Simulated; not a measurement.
# Run report: CuO, single-point calculation

System: CuO (4 atoms in the cell).
Method: DFT LDA+U, spin-orbit coupling, plane waves, PAW, Ueff = 8 eV on Cu atom 1 d; Ueff = 8 eV on Cu atom 3 d.

The structure was built on a prototype by a generator; it need not be a known phase. The run did not end well. It belongs to a series of runs on one base structure; here: canted directions free.

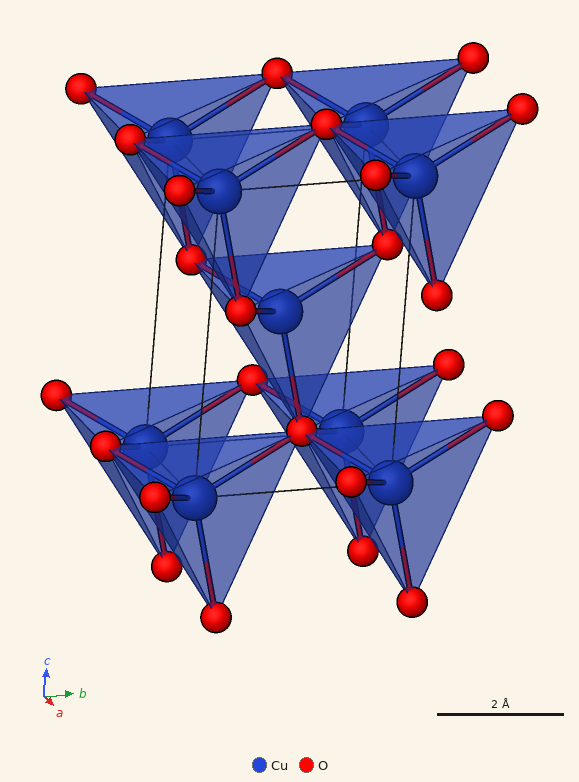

The input geometry (polyhedral view of the reduced cell, seen slightly off an axis; polyhedra are completed across the faces of the cell).

Input file:
```yaml
crystal:
  lattice:
    - [0.0, 2.32725273, 2.32725273]
    - [2.32725273, 0.0, 2.32725273]
    - [4.65450546, 4.65450546, 0.0]
  atoms:
    - { symbol: Cu, position: [0.0, 0.0, 0.0], spin: 1.0, spin_axis: [0.0, 0.0, 1.0] }
    - { symbol: O, position: [0.25, 0.25, 0.125] }
    - { symbol: Cu, position: [0.0, 0.0, 0.5], spin: 1.0, spin_axis: [0.866025, 0.0, -0.5] }
    - { symbol: O, position: [0.25, 0.25, 0.625] }
basis:
  ecutwfc: 420
  ecutrho_ratio: 4
kpoints:
  mp_grid: { grid: [7, 7, 7] }
hamiltonian:
  xc: lda
  hubbard:
    sites:
      - { site: 0, l: d, u_eff: 8.0, starting_ns: [{ occupation_matrix: s0 }] }
      - { site: 2, l: d, u_eff: 8.0, starting_ns: [{ occupation_matrix: s2 }] }
    occupation_matrices:
      s0:
        spinor_matrix:
          - [[0.97, 0.0], [0.0, 0.0], [0.0, 0.0], [0.0, 0.0], [0.0, 0.0], [0.0, 0.0], [0.0, 0.0], [0.0, 0.0], [0.0, 0.0], [0.0, 0.0]]
          - [[0.0, 0.0], [0.97, 0.0], [0.0, 0.0], [0.0, 0.0], [0.0, 0.0], [0.0, 0.0], [0.0, 0.0], [0.0, 0.0], [0.0, 0.0], [0.0, 0.0]]
          - [[0.0, 0.0], [0.0, 0.0], [0.97, 0.0], [0.0, 0.0], [0.0, 0.0], [0.0, 0.0], [0.0, 0.0], [0.0, 0.0], [0.0, 0.0], [0.0, 0.0]]
          - [[0.0, 0.0], [0.0, 0.0], [0.0, 0.0], [0.97, 0.0], [0.0, 0.0], [0.0, 0.0], [0.0, 0.0], [0.0, 0.0], [0.0, 0.0], [0.0, 0.0]]
          - [[0.0, 0.0], [0.0, 0.0], [0.0, 0.0], [0.0, 0.0], [0.97, 0.0], [0.0, 0.0], [0.0, 0.0], [0.0, 0.0], [0.0, 0.0], [0.0, 0.0]]
          - [[0.0, 0.0], [0.0, 0.0], [0.0, 0.0], [0.0, 0.0], [0.0, 0.0], [0.97, 0.0], [0.0, 0.0], [0.0, 0.0], [0.0, 0.0], [0.0, 0.0]]
          - [[0.0, 0.0], [0.0, 0.0], [0.0, 0.0], [0.0, 0.0], [0.0, 0.0], [0.0, 0.0], [0.63794, 0.0], [-0.32588, 0.0], [0.0, 0.0], [-0.31464, 0.0]]
          - [[0.0, 0.0], [0.0, 0.0], [0.0, 0.0], [0.0, 0.0], [0.0, 0.0], [0.0, 0.0], [-0.32588, 0.0], [0.65019, 0.0], [0.0, 0.0], [-0.30878, 0.0]]
          - [[0.0, 0.0], [0.0, 0.0], [0.0, 0.0], [0.0, 0.0], [0.0, 0.0], [0.0, 0.0], [0.0, 0.0], [0.0, 0.0], [0.97, 0.0], [0.0, 0.0]]
          - [[0.0, 0.0], [0.0, 0.0], [0.0, 0.0], [0.0, 0.0], [0.0, 0.0], [0.0, 0.0], [-0.31464, 0.0], [-0.30878, 0.0], [0.0, 0.0], [0.67187, 0.0]]
      s2:
        spinor_matrix:
          - [[0.97, 0.0], [0.0, 0.0], [0.0, 0.0], [0.0, 0.0], [0.0, 0.0], [0.0, 0.0], [0.0, 0.0], [0.0, 0.0], [0.0, 0.0], [0.0, 0.0]]
          - [[0.0, 0.0], [0.72096, 0.0], [-0.24441, 0.0], [0.0, 0.0], [-0.23598, 0.0], [0.0, 0.0], [0.14378, 0.0], [0.14111, 0.0], [0.0, 0.0], [0.13624, 0.0]]
          - [[0.0, 0.0], [-0.24441, 0.0], [0.73014, 0.0], [0.0, 0.0], [-0.23159, 0.0], [0.0, 0.0], [0.14111, 0.0], [0.13848, 0.0], [0.0, 0.0], [0.13371, 0.0]]
          - [[0.0, 0.0], [0.0, 0.0], [0.0, 0.0], [0.97, 0.0], [0.0, 0.0], [0.0, 0.0], [0.0, 0.0], [0.0, 0.0], [0.0, 0.0], [0.0, 0.0]]
          - [[0.0, 0.0], [-0.23598, 0.0], [-0.23159, 0.0], [0.0, 0.0], [0.7464, 0.0], [0.0, 0.0], [0.13624, 0.0], [0.13371, 0.0], [0.0, 0.0], [0.1291, 0.0]]
          - [[0.0, 0.0], [0.0, 0.0], [0.0, 0.0], [0.0, 0.0], [0.0, 0.0], [0.97, 0.0], [0.0, 0.0], [0.0, 0.0], [0.0, 0.0], [0.0, 0.0]]
          - [[0.0, 0.0], [0.14378, 0.0], [0.14111, 0.0], [0.0, 0.0], [0.13624, 0.0], [0.0, 0.0], [0.88699, 0.0], [-0.08147, 0.0], [0.0, 0.0], [-0.07866, 0.0]]
          - [[0.0, 0.0], [0.14111, 0.0], [0.13848, 0.0], [0.0, 0.0], [0.13371, 0.0], [0.0, 0.0], [-0.08147, 0.0], [0.89005, 0.0], [0.0, 0.0], [-0.0772, 0.0]]
          - [[0.0, 0.0], [0.0, 0.0], [0.0, 0.0], [0.0, 0.0], [0.0, 0.0], [0.0, 0.0], [0.0, 0.0], [0.0, 0.0], [0.97, 0.0], [0.0, 0.0]]
          - [[0.0, 0.0], [0.13624, 0.0], [0.13371, 0.0], [0.0, 0.0], [0.1291, 0.0], [0.0, 0.0], [-0.07866, 0.0], [-0.0772, 0.0], [0.0, 0.0], [0.89547, 0.0]]
    ns_hold: { iters: 8 }
scf:
  occupations: { method: gaussian, width: 0.05 }
  lower_state_search: "off"
  max_iter: 150
output:
  forces: true
  stress: true
  eigenvalues: true
  populations: true
  hubbard: { sites: [{ site: 0, l: d }, { site: 2, l: d }] }
  write_density: true
  write_potential: true
  elf: true
  volumetric_format: npy
magnetization:
  noncollinear: true
  spin_orbit: true
```

Launch command:
```bash
dft run input.yaml --threads 2 --pin off --max-ram 3072MiB --backend cpu --events-out ev --progress --plain --runs-dir out
```

Log:
```
Warning: output.stress: scf.convergence.dr2_threshold = 1e-7 eV (the SCF's general default) is looser than the 4e-10 eV advised for a printed stress (1e-10 eV for each atom of the cell: 4). What an SCF threshold leaves in a stress goes as its square root, and in the free energy as the threshold itself, and one threshold admits the most on a small cell: of the crystals measured, under no hybrid functional and no lock of the moments, on runs that ended without the residual-converged pass, on stresses that held no estimate of that error, the worst erred by over 100 MPa in a component at 1e-7 eV an atom and by under 5 at 1e-10. Set scf.convergence.dr2_threshold to 4e-10 eV or tighter. The threshold is an SCF's pass mark: one that does not reach it within its budget of iterations ends unconverged, or closes short of it on a stop that the run arms, and scf.convergence.dr2_threshold's page says what that costs each kind of run
Cu: projections on atomic orbitals take those of the free atom [Ne] 3s2 3p6 3d10 4s1, of charge +0.00 (hamiltonian.pseudopotentials.projection_atoms); the dataset's partial waves leave at most 2.0e-9 of an orbital's norm unspanned inside its sphere
O: projections on atomic orbitals take those of the free atom [He] 2s2 2p4, of charge +0.00 (hamiltonian.pseudopotentials.projection_atoms); the dataset's partial waves leave at most 1.5e-11 of an orbital's norm unspanned inside its sphere
Engine: dft, x86_64-unknown-linux-gnu
Pseudopotentials: kind: paw_fr
Pseudopotential: Cu, paw_fr, valence charge 19, recommended cutoff 420 eV (normal), Cu.paw#standard-fr
Pseudopotential: O, paw_fr, valence charge 6, recommended cutoff 420 eV (normal), O.paw#standard-fr
Functional definition: SPW92
  exchange = slater_x
  correlation = pw_c
Crystal: 4 atoms, lattice volume = 50.419 Å³
Basis set: ecut = 420 eV, 1007 PW (Γ)
Bands: 60, of which v1, the nominal top of the filled ones, is band 50 counted from 1 (49 counted from 0)
Symmetry: 1 space group operations
Magnetic group: BNS 1.1 (UNI 1), of the structure as read, at distance tolerance 3.7e-5 Å
k-points: 343
Projection manifold: j_resolved (fully-relativistic pseudo-atomic orbitals)
Non-local potential: Cu, projectors of the file, l = 0: 3, l = 1: 4, l = 2: 6, l = 3: 2
Non-local potential: O, projectors of the file, l = 0: 2, l = 1: 4, l = 2: 2
PAW form: soft (Blöchl's): semilocal exchange-correlation on the pseudo side does not see the compensation charge
PAW frozen core: Cu, regenerated for the run's functional, and the local potential with it (the file was generated under x = pbe(κ = 0.804, μ = 0.2195149727645171), c = pbe(β = 0.06672455060314922))
PAW frozen core: O, regenerated for the run's functional, and the local potential with it (the file was generated under x = pbe(κ = 0.804, μ = 0.2195149727645171), c = pbe(β = 0.06672455060314922))
PAW one-centre angular grid: Cu, 590 points (default); XC on 64 Gauss nodes
PAW one-centre angular grid: O, 110 points (default); XC on 64 Gauss nodes
Initial density: superposition of atomic densities (chi_scale 0.1, normalization cell, long waves kept (reshape's long-wave potential 0.00 eV rms))
Starting moments: Σ|m| = 2 μB on 2 of 4 sites
Initial wavefunctions: pseudopotential atomic-orbital guess
Functional: x = slater, c = lda
SCF iter   1: F=—  HF=-14214.895786 eV  |F-HF|=—  |Δ(HF+E_count)|=         —  Δρ=1.03e-1  dr2=2.45e0  dr2_m=4.77e-1  ethr=3.10e-3  |M|=9.78e-1 ∫|m|=1.95e0 μB  |m|>n=0.0e0 m-floor=0.0e0 τ_xc=2.0e-18  β_m=0.30  ⟨swp⟩=8.1  Hψ=98517  notcnv=0  defer=148
preconditioner: auto → Resta (q_TF=auto, 2.725 Å⁻¹)  ε∞=6.8  [insulator: Δε(μ)=0.999 eV  Ē_g=12.701 eV  σ=0.050 eV  W_gap=1.00  n_scr=22 (ndim 8)  ℏωp=30.5 eV  f_vac=0.045  D(μ)=0.00/eV (n_scr^D=0)  ε∞_Penn≈6.8]
spin=Noncollinear: Resta preconditioning applied to the charge; magnetization (m_x, m_y, m_z) channels mix plain (no charge-response kernel on spin).
SCF iter   2: F=—  HF=-14214.755444 eV  |F-HF|=—  |Δ(HF+E_count)|=   1.40e-1  Δρ=6.36e-2  dr2=8.25e-1  dr2_m=2.18e-1  ethr=3.10e-3  |M|=9.68e-1 ∫|m|=1.92e0 μB  |m|>n=0.0e0 m-floor=0.0e0 τ_xc=1.6e-18  β_m=0.30  ⟨swp⟩=2.1  Hψ=36025  notcnv=0  defer=1438
SCF iter   3: F=—  HF=-14214.676732 eV  |F-HF|=—  |Δ(HF+E_count)|=   7.87e-2  Δρ=2.52e-2  dr2=1.48e-1  dr2_m=1.05e-1  ethr=1.65e-3  |M|=9.59e-1 ∫|m|=1.89e0 μB  |m|>n=0.0e0 m-floor=0.0e0 τ_xc=1.3e-18  β_m=0.30  ⟨swp⟩=2.1  Hψ=31468  notcnv=0  defer=1438
SCF iter   4: F=—  HF=-14214.656892 eV  |F-HF|=—  |Δ(HF+E_count)|=   1.98e-2  Δρ=1.74e-2  dr2=7.46e-3  dr2_m=5.64e-2  ethr=2.97e-4  |M|=9.56e-1 ∫|m|=1.89e0 μB  |m|>n=0.0e0 m-floor=0.0e0 τ_xc=1.3e-18  β_m=0.30  ⟨swp⟩=3.0  Hψ=42707  notcnv=0  defer=1482
SCF iter   5: F=—  HF=-14214.682924 eV  |F-HF|=—  |Δ(HF+E_count)|=   2.60e-2  Δρ=1.25e-2  dr2=2.77e-3  dr2_m=2.89e-2  ethr=1.49e-5  |M|=9.56e-1 ∫|m|=1.89e0 μB  |m|>n=0.0e0 m-floor=0.0e0 τ_xc=1.4e-18  β_m=0.30  ⟨swp⟩=2.0  Hψ=37264  notcnv=0  defer=1482
SCF iter   6: F=—  HF=-14214.700856 eV  |F-HF|=—  |Δ(HF+E_count)|=   1.79e-2  Δρ=9.01e-3  dr2=1.08e-3  dr2_m=1.52e-2  ethr=5.55e-6  |M|=9.56e-1 ∫|m|=1.89e0 μB  |m|>n=0.0e0 m-floor=0.0e0 τ_xc=1.5e-18  β_m=0.30  ⟨swp⟩=2.0  Hψ=38235  notcnv=0  defer=1482
SCF iter   7: F=—  HF=-14214.707607 eV  |F-HF|=—  |Δ(HF+E_count)|=   6.75e-3  Δρ=6.38e-3  dr2=1.61e-4  dr2_m=7.61e-3  ethr=2.15e-6  |M|=9.58e-1 ∫|m|=1.90e0 μB  |m|>n=0.0e0 m-floor=0.0e0 τ_xc=1.5e-18  β_m=1.00  ⟨swp⟩=2.4  Hψ=32224  notcnv=0  defer=1482
SCF iter   8: F=—  HF=-14214.711304 eV  |F-HF|=—  |Δ(HF+E_count)|=   3.70e-3  Δρ=4.25e-3  dr2=9.46e-5  dr2_m=2.80e-3  ethr=3.23e-7  |M|=9.60e-1 ∫|m|=1.90e0 μB  |m|>n=0.0e0 m-floor=0.0e0 τ_xc=1.9e-18  β_m=0.30  ⟨swp⟩=2.0  Hψ=38349  notcnv=0  defer=1482
SCF iter   9: F=—  HF=-14214.713119 eV  |F-HF|=—  |Δ(HF+E_count)|=   1.81e-3  Δρ=3.04e-3  dr2=1.64e-5  dr2_m=1.43e-3  ethr=1.89e-7  |M|=9.60e-1 ∫|m|=1.90e0 μB  |m|>n=0.0e0 m-floor=0.0e0 τ_xc=1.8e-18  β_m=0.30  ⟨swp⟩=2.0  Hψ=36513  notcnv=0  defer=1482
Mixer restart at iter 9: flushing history
spin-set hold released at iteration 9 (site moments contracting): the magnetisation degrees of freedom join the quasi-Newton model from the next iteration; the mixer history was flushed
SCF iter  10: F=—  HF=-14214.819934 eV  |F-HF|=—  |Δ(HF+E_count)|=         —  Δρ=4.57e-3  dr2=7.95e-3  dr2_m=2.82e-3  ethr=3.28e-8  |M|=9.45e-1 ∫|m|=1.87e0 μB  |m|>n=0.0e0 m-floor=0.0e0 τ_xc=1.9e-18  β_m=0.30  ⟨swp⟩=3.0  Hψ=38099  notcnv=0  defer=1482
SCF iter  11: F=—  HF=-14214.889666 eV  |F-HF|=—  |Δ(HF+E_count)|=   6.97e-2  Δρ=5.77e-3  dr2=1.28e-2  dr2_m=5.55e-3  ethr=3.28e-8  |M|=9.32e-1 ∫|m|=1.85e0 μB  |m|>n=0.0e0 m-floor=0.0e0 τ_xc=2.0e-18  β_m=0.51  ⟨swp⟩=3.0  Hψ=48516  notcnv=0  defer=1482
SCF iter  12: F=—  HF=-14215.015292 eV  |F-HF|=—  |Δ(HF+E_count)|=   1.26e-1  Δρ=6.45e-3  dr2=1.21e-2  dr2_m=9.52e-3  ethr=3.28e-8  |M|=8.75e-1 ∫|m|=1.77e0 μB  |m|>n=0.0e0 m-floor=0.0e0 τ_xc=1.8e-18  β_m=0.76  ⟨swp⟩=4.0  Hψ=66097  notcnv=0  defer=1482
```

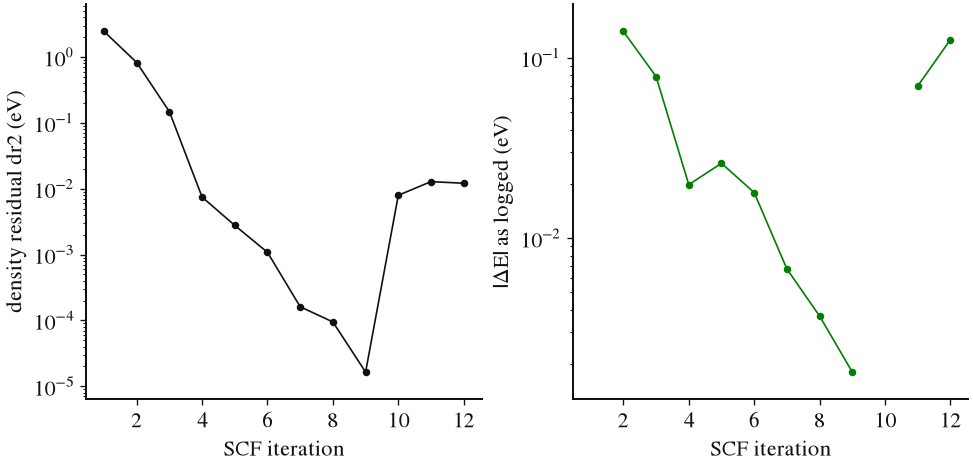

Convergence of the self-consistent field: density residual dr2 and size of the energy change against the SCF iteration. The run ended after 12 iterations.

```
Error: SIGTERM received: cancelled by the caller after 12 completed SCF iterations
```

Outcome:

- outcome: stopped at the time limit
- space group (tolerance 0.01 Å): F-43m (216)
- hardware: 2 threads of Intel Xeon (Granite Rapids), 64 GiB of memory available, shared host
- wall time: 1.7 min (CPU time 3.3 min)
- peak memory: 2.3 GiB

What went wrong:

The run was cut off by its time limit, so the output is incomplete. Warnings of the run: the SCF threshold is looser than advised for the printed stress.
